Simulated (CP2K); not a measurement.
# Si2H4F2 (SMILES F[SiH2][SiH2]F) at PM6

What is the vertical singlet–triplet gap of Si2H4F2 at PM6? 

The results are computed with CP2K 2026.2.

4 further runs of the same task are left out: 4 set aside as unsound or not needed. Runs told in other sessions of the task aren't counted.

### 1 The system as given

Si2H4F2 has 8 atoms, charge 0, and is taken as a singlet. SMILES: `F[SiH2][SiH2]F`. Geometry: relaxed at PBE0-D4/def2-TZVP. This is one conformer, not always the lowest.

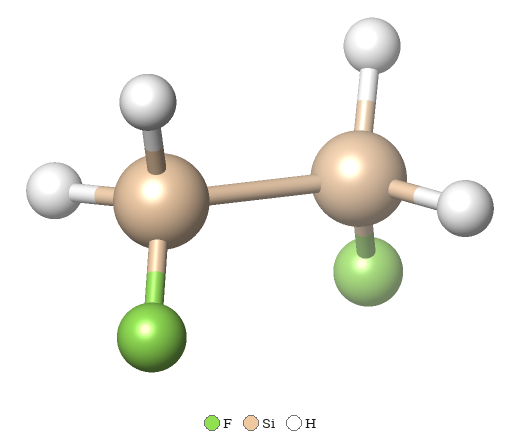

Viewed from a chosen angle; fluorine green, silicon light orange, hydrogen white.

### 2 A single-point energy at PM6

Input file mol.inp:

```
&GLOBAL
  PROJECT_NAME mol
  RUN_TYPE ENERGY
  PRINT_LEVEL MEDIUM
&END GLOBAL

&FORCE_EVAL
  METHOD QUICKSTEP
  &DFT
    &QS
      METHOD PM6
      EPS_DEFAULT 1.0E-10
      &SE
        &COULOMB
          CUTOFF [angstrom] 50
          RC_RANGE [angstrom] 0
        &END COULOMB
        &EXCHANGE
          CUTOFF [angstrom] 50
          RC_RANGE [angstrom] 0
        &END EXCHANGE
      &END SE
    &END QS
    ! cluster boundary conditions
    &POISSON
      PERIODIC NONE
      POISSON_SOLVER ANALYTIC
    &END POISSON
    &SCF
      SCF_GUESS ATOMIC
      EPS_SCF 1.0E-06
      MAX_SCF 30
      &OT
        MINIMIZER CG
        PRECONDITIONER FULL_SINGLE_INVERSE
      &END OT
      &OUTER_SCF
        EPS_SCF 1.0E-06
        MAX_SCF 5
      &END OUTER_SCF
    &END SCF
    ! extra output
    &PRINT
      &MOMENTS
        PERIODIC F
        REFERENCE COM
        MAX_MOMENT 1
      &END MOMENTS
      &MO_CUBES
        NLUMO 1
        NHOMO -1
        WRITE_CUBE F
      &END MO_CUBES
      &HIRSHFELD OFF
      &END HIRSHFELD
    &END PRINT
  &END DFT
  &SUBSYS
    &CELL
      ABC 15.7 15.9 14.8
      PERIODIC NONE
    &END CELL
    &COORD
      SCALED T
      F    0.38185987   0.57670755   0.48439865
      Si   0.48230573   0.57182075   0.50378378
      Si   0.52793631   0.43108491   0.50592568
      F    0.52299363   0.39131132   0.40640541
      H    0.52675796   0.62126101   0.43287838
      H    0.49873885   0.61053774   0.59359459
      H    0.61814013   0.42766352   0.53641892
      H    0.47470701   0.37873899   0.56691892
    &END COORD
  &END SUBSYS
&END FORCE_EVAL
```

Command:

```sh
$ OMP_NUM_THREADS=1 cp2k.psmp mol.inp > mol.out
```

The program printed (excerpt; [...] marks lines left out):

```text
CP2K| version string:                                       CP2K version 2026.2
[...]
 GLOBAL| Method name                                                        CP2K
[...]
 GLOBAL| Run type                                                         ENERGY
[...]
                             - Atoms:                                          8
[...]
                             - Spherical basis functions:                     30
[...]
 Number of electrons:                                                         26
[...]
     1 OT CG       0.80E-01    0.0     0.32893403       -37.6570445242 -3.77E+01
[...]
    16 OT CG       0.18E+00    0.0     0.00000038       -42.0961282681 -3.81E-11
  *** SCF run converged in    16 steps ***
  Core-core repulsion energy [eV]:                           1222.86928483386578
  Core Hamiltonian energy [eV]:                             -1902.81413526778351
  Two-electron integral energy [eV]:                         -931.09810948634004
  Electronic energy [eV]:                                   -2368.36319001095353
  Total energy [eV]:                                        -1145.49390517708775
  Atomic reference energy [eV]:                              1138.23572602087074
  Heat of formation [kcal/mol]:                              -167.37760086572962
[...]
 SE_DIPOLE| Moment [Debye]         -1.51647779      -0.50857011      -1.61320311
 SE_DIPOLE| Derivative [a.u.]       0.00000000       0.00000000       0.00000000
 *** WARNING in qs_scf_post_se.F:140 :: Printing of MO cube files not ***
 *** implemented for Semi-Empirical method.                           ***
 ENERGY| Total FORCE_EVAL ( QS ) energy [hartree]            -42.096128268062820
[...]
```

Wall time 1.8 s (1 thread of Intel Xeon Platinum 8259CL at 2.50GHz (Skylake/Cascade Lake), shared host); peak memory 0.19 GiB.

### 3 The triplet, same level

Input file qs.inp:

```
&GLOBAL
    PROJECT_NAME qs
    RUN_TYPE ENERGY
    PRINT_LEVEL MEDIUM
&END GLOBAL
&FORCE_EVAL
    METHOD QS
    &DFT
        CHARGE 0
        MULTIPLICITY 3
        UNRESTRICTED_KOHN_SHAM T
        &QS
            METHOD PM6
            EPS_DEFAULT 1.0E-10
            &SE
                &COULOMB
                    CUTOFF [angstrom] 50
                    RC_RANGE [angstrom] 0
                &END COULOMB
                &EXCHANGE
                    CUTOFF [angstrom] 50
                    RC_RANGE [angstrom] 0
                &END EXCHANGE
            &END SE
        &END QS
        ! cluster boundary conditions
        &POISSON
            PERIODIC NONE
            POISSON_SOLVER ANALYTIC
        &END POISSON
        ! SCF settings
        &SCF
            SCF_GUESS ATOMIC
            EPS_SCF 1.0E-06
            MAX_SCF 30
            &OT ON
                MINIMIZER CG
                PRECONDITIONER FULL_SINGLE_INVERSE
            &END OT
            &OUTER_SCF
                EPS_SCF 1.0E-06
                MAX_SCF 5
            &END OUTER_SCF
        &END SCF
        &PRINT
            &MOMENTS
                PERIODIC F
                REFERENCE COM
                MAX_MOMENT 1
            &END MOMENTS
            &MO_CUBES
                NLUMO 1
                NHOMO -1
                WRITE_CUBE F
            &END MO_CUBES
            &HIRSHFELD OFF
            &END HIRSHFELD
        &END PRINT
    &END DFT
    &SUBSYS
        ! vacuum box
        &CELL
            ABC [angstrom] 15.7 15.9 14.8
            PERIODIC NONE
        &END CELL
        &COORD
            SCALED T
            F    0.38185987   0.57670755   0.48439865
            Si   0.48230573   0.57182075   0.50378378
            Si   0.52793631   0.43108491   0.50592568
            F    0.52299363   0.39131132   0.40640541
            H    0.52675796   0.62126101   0.43287838
            H    0.49873885   0.61053774   0.59359459
            H    0.61814013   0.42766352   0.53641892
            H    0.47470701   0.37873899   0.56691892
        &END COORD
    &END SUBSYS
&END FORCE_EVAL
```

Command:

```sh
$ OMP_NUM_THREADS=1 cp2k.psmp -i qs.inp > qs.out 2>&1
```

The program printed (excerpt; [...] marks lines left out):

```text
CP2K| version string:                                       CP2K version 2026.2
[...]
 GLOBAL| Method name                                                        CP2K
[...]
 GLOBAL| Run type                                                         ENERGY
[...]
                             - Atoms:                                          8
[...]
                             - Spherical basis functions:                     30
[...]
 Number of electrons:                                                         14
[...]
     1 OT CG       0.80E-01    0.0     0.16574668       -37.6835219659 -3.77E+01
[...]
    27 OT CG       0.30E+00    0.0     0.00000091       -41.9898673651 -2.39E-10
  *** SCF run converged in    27 steps ***
  Core-core repulsion energy [eV]:                           1222.86928483386578
  Core Hamiltonian energy [eV]:                             -1900.90516186447303
  Two-electron integral energy [eV]:                         -929.13304385156914
  Electronic energy [eV]:                                   -2365.47168379025788
  Total energy [eV]:                                        -1142.60239895639188
  Atomic reference energy [eV]:                              1138.23572602087074
  Heat of formation [kcal/mol]:                              -100.69787807411527
[...]
 SE_DIPOLE| Moment [Debye]         -1.33975407      -0.44861336      -1.42517858
 SE_DIPOLE| Derivative [a.u.]       0.00000000       0.00000000       0.00000000
 *** WARNING in qs_scf_post_se.F:140 :: Printing of MO cube files not ***
 *** implemented for Semi-Empirical method.                           ***
 ENERGY| Total FORCE_EVAL ( QS ) energy [hartree]            -41.989867365054785
[...]
```

It took 3.9 s on 1 thread of Intel Xeon Platinum 8259CL at 2.50GHz (Skylake/Cascade Lake), shared host; peak memory 0.19 GiB.

### 4 Outcome

At PM6:

| quantity | value |
| --- | --- |
| singlet: total energy | -42.09613 Eh |
| singlet: dipole moment | 2.27 D |
| singlet: heat of formation | -167.4 kcal/mol |
| triplet: total energy | -41.98987 Eh |
| triplet: dipole moment | 2.01 D |
| triplet: heat of formation | -100.7 kcal/mol |
| vertical energy of the triplet above the singlet | 2.892 eV |

What this shows: At this shape the triplet lies 2.89 eV (279 kJ/mol) above the singlet.
